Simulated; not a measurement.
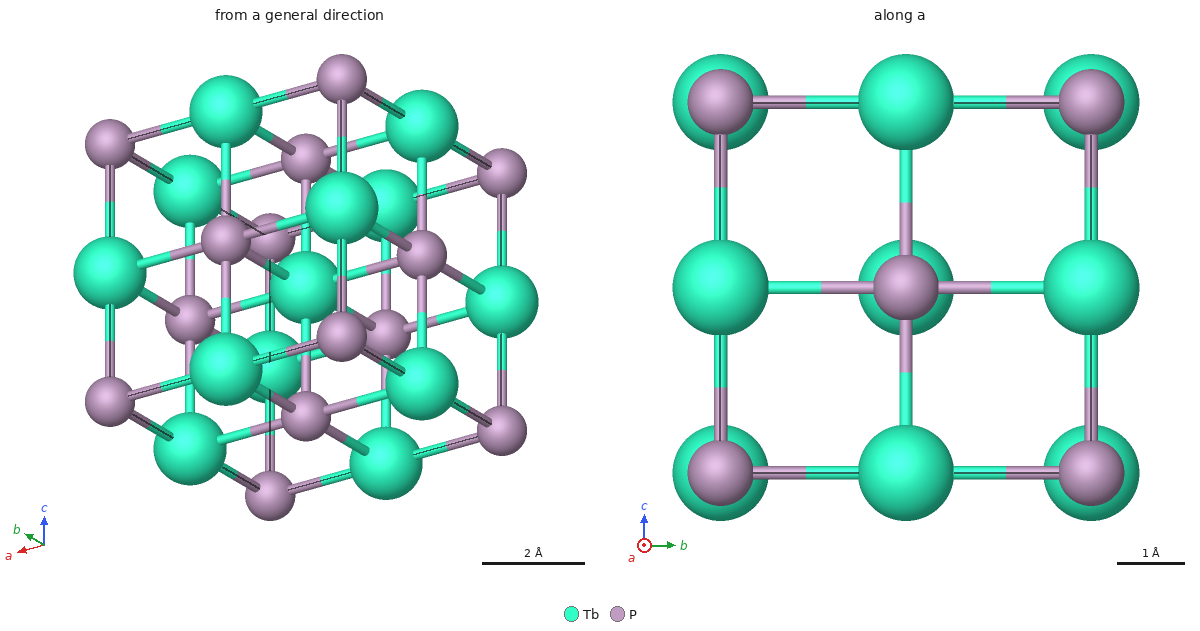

An orthographic ball-and-stick view of the structure, from a general direction and along the a axis. The edges of the conventional unit cell are marked.

> Formula?

TbP. The cell holds 4 Tb, 4 P, counting shared atoms by their share.

> What kind of lattice is this?

Face-centred cubic.

> Determine the space group.

Fm-3m (No. 225), with Tb on 4b and P on 4a.

> Give the prototype.

Rock salt (NaCl type).

> How is Tb coordinated?

Six P in an octahedral arrangement at about 2.8 Å.

> In how many dimensions do the bonds extend?

The bonds build a three-dimensional framework.

Origin of the cell: a structure type known for this compound. Earlier steps of the study may have refined or changed the cell and positions. The program was used for an electronic-structure calculation on it.

The PBEsol elastic-constant run behind this (2 atoms in its input) took 29 s (wall time) on 4 threads (processor not recorded). The program was a development build.
